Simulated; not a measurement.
Input

```
crystal:
  periodic: [false, false, false]
  atoms:
    - { symbol: O, position_ang: [-0.4809, 0.4787, 2.0674] }
    - { symbol: C, position_ang: [-0.2294, 0.2465, 0.9124] }
    - { symbol: C, position_ang: [0.6088, 0.9226, 0.0261] }
    - { symbol: Si, position_ang: [-0.599, -1.0057, -0.1497] }
    - { symbol: H, position_ang: [1.5932, 0.4425, -0.2035] }
    - { symbol: H, position_ang: [0.2004, 1.4677, -0.7973] }
    - { symbol: H, position_ang: [-1.428, -0.648, -1.3547] }
    - { symbol: H, position_ang: [0.427, -1.9615, -0.5565] }
basis:
  gaussian: { orbitals: def2-SVP }
hamiltonian:
  xc: b3lyp
  dispersion: d4
relax:
  f_tol: 0.02
  max_steps: 50
output:
  orbitals: {}
```

Command:

```sh
dft run input.yaml --threads 1 --pin off --max-ram 2048MiB --backend cpu --events-out ev --progress --plain --runs-dir out
```

The fields are those of the relaxed geometry.

Theory: RKS B3LYP-D4/def2-SVP.

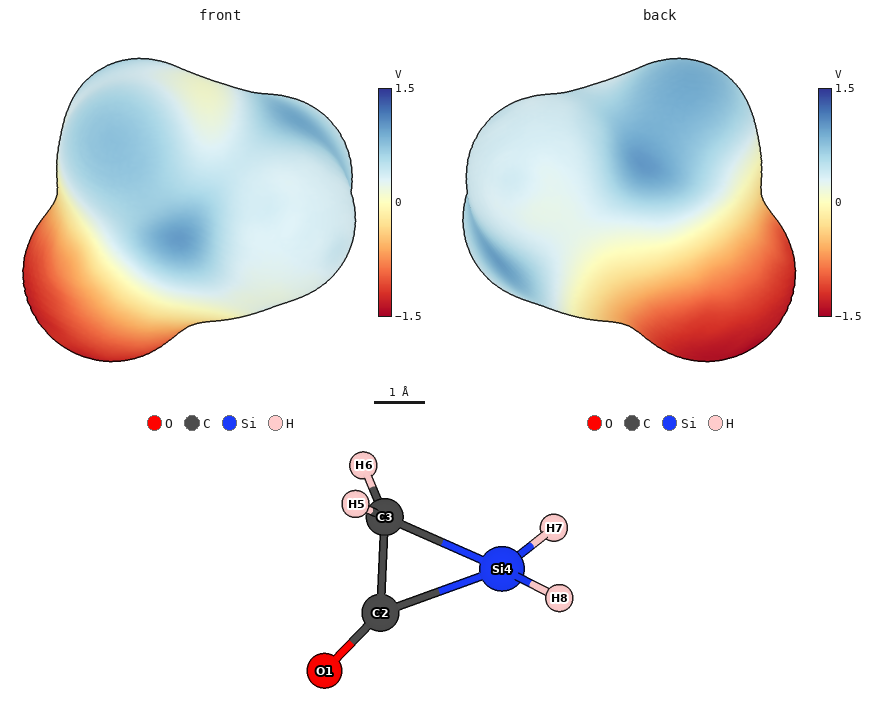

C$_{2}$H$_{4}$OSi. The molecular electrostatic potential painted on the density surface at 0.001 e/bohr³, seen from the front and from behind; the colour scale runs from red (negative) to blue (positive). The bare structure is drawn below in the same view.

Which sites attract a positive test charge, and which a negative one?

A positive charge is drawn to the negative regions and a negative charge to the positive ones. The most negative region (about −1.4 V) lies over O1, the most positive (about +1.0 V) over C2, C3 and Si4. O1 is a likely acceptor of a hydrogen bond.

The B3LYP-D4/def2-SVP relaxation behind this (8 atoms in its input) needed 21 s of wall time on one thread of Intel Xeon 6975P-C (Granite Rapids). The host was shared, and the program was a development build.
